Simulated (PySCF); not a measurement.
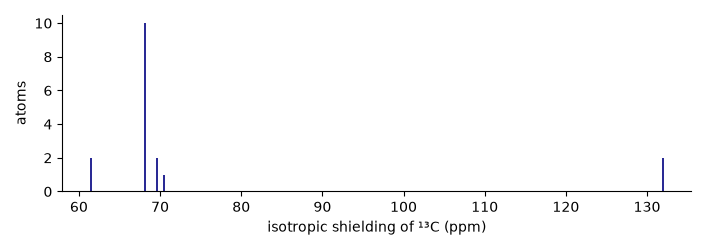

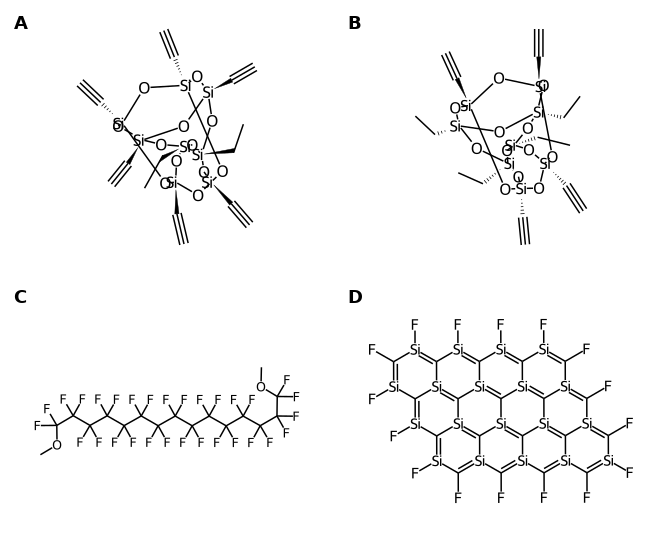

The sticks are computed shieldings of one of the molecules, for one fixed geometry (GFN2-xTB) without averaging over rotations. Low shielding means a high chemical shift. Method: GIAO KT3/pcSseg-1 NMR shielding, non-relativistic, gas phase (PySCF 2.14.0).

Which molecule gives this pattern?

C, `COC(F)(F)C(F)(F)C(F)(F)C(F)(F)C(F)(F)C(F)(F)C(F)(F)C(F)(F)C(F)(F)C(F)(F)C(F)(F)C(F)(F)C(F)(F)C(F)(F)C(F)(F)OC`. Its 17 C atoms give lines at 61.5 (2 atoms), 68.1 (10 atoms), 69.6 (2 atoms), 70.5, 131.9 (2 atoms) ppm.

The geometry is semi-empirical. Around Si such bond lengths and angles can be off by a tenth of an ångström or more and by several degrees, and values that hang on the shape move with them.

Run times: 4 timed runs behind this (KT3/pcSseg-1 NMR shielding; inputs of 52 to 60 atoms) needed 41 to 89 s of wall time each, on 4 to 8 threads of various Arm Neoverse and Intel Xeon processors. The hosts were shared, so the times are rough.
